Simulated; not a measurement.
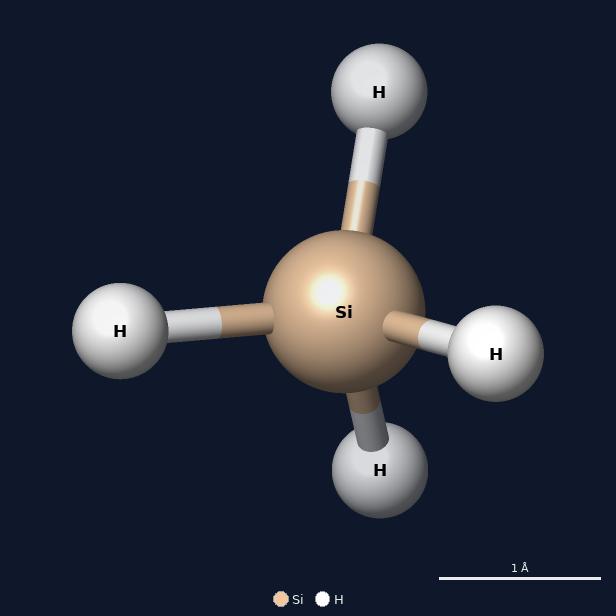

The picture shows a molecular structure as a ball-and-stick model. Every bond is drawn as one stick, whatever its order.

Computed geometry: PBE0-D4/def2-TZVP optimisation.

Question: Count the atoms of each element.

Answer: SiH4, 5 atoms: 1 silicon and 4 hydrogen.

Question: Count the bonded pairs by element.

Answer: 4 Si–H. Sticks follow a distance rule.

Question: Give the symmetry (Schoenflies symbol).

Answer: Td.

Question: How many sets of symmetry-equivalent atoms are there?

Answer: 2: 1 Si, 4 H.

More results for the same structure follow; atom numbers are the same in all pictures, views and colours differ.

Shape

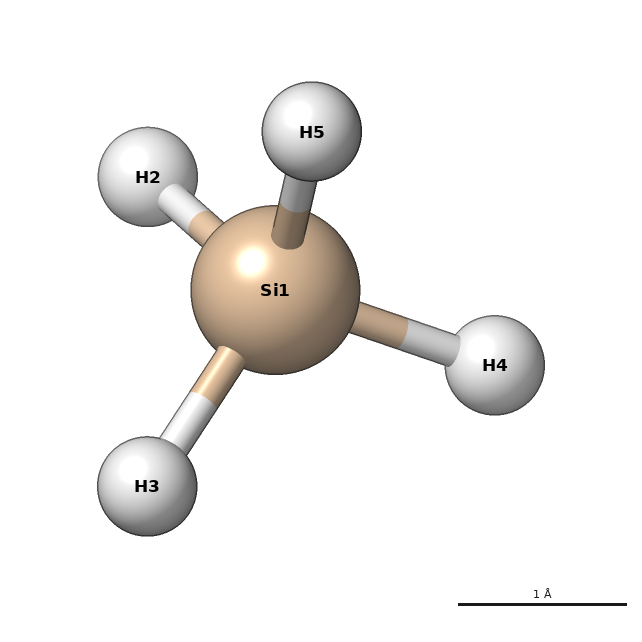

The atoms are numbered.

Give the bond lengths.

```csv
bond,length (Å)
Si1–H2,1.485
Si1–H3,1.485
Si1–H4,1.485
Si1–H5,1.485
```

Electronic properties

Level of theory: RKS PBE0-D4/def2-TZVPP.

Question: Give the HOMO energy (Kohn–Sham orbital) at this level.

Answer: −9.86 eV.

Question: What is the HOMO–LUMO gap?

Answer: 10.92 eV.

Charges

The questions are on Mulliken charges. Level of theory: RKS PBE0-D4/def2-TZVP.

List the Mulliken charges.

```
atom  value (e)
 Si1       0.07
  H2      −0.02
  H3      −0.02
  H4      −0.02
  H5      −0.02
```

Vibrations

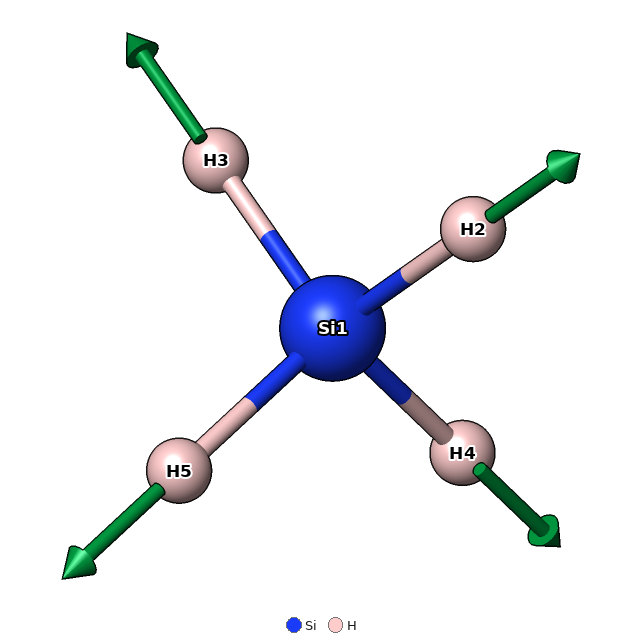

The arrows show one normal mode. Harmonic vibrations computed with RKS PBE0-D4/def2-TZVP at a stationary point of the same level.

Question: What kind of motion is it?

Answer: Mostly in-phase stretching of 4 Si–H bonds.

Question: Estimate its harmonic wavenumber.

Answer: 2235 cm⁻¹; it is mode 6 of 9 counted from the lowest.

Mulliken values depend strongly on the basis set and can even reverse the polarity of a bond.

Wall-clock times with 5 atoms in the input: PBE0-D4/def2-TZVPP, 0.2 s; PBE0-D4/def2-TZVP relaxation, 0.75 s; PBE0-D4/def2-TZVP vibrational analysis, 2 s. They ran on 4 threads of AMD EPYC 9R45. Launch command: `dft run in.yaml --threads 4 --pin off --events-out ev --progress --plain --max-ram 9574MiB`. Each time covers all that its run computed. The hosts were shared, so the times are rough. The program was a development build.
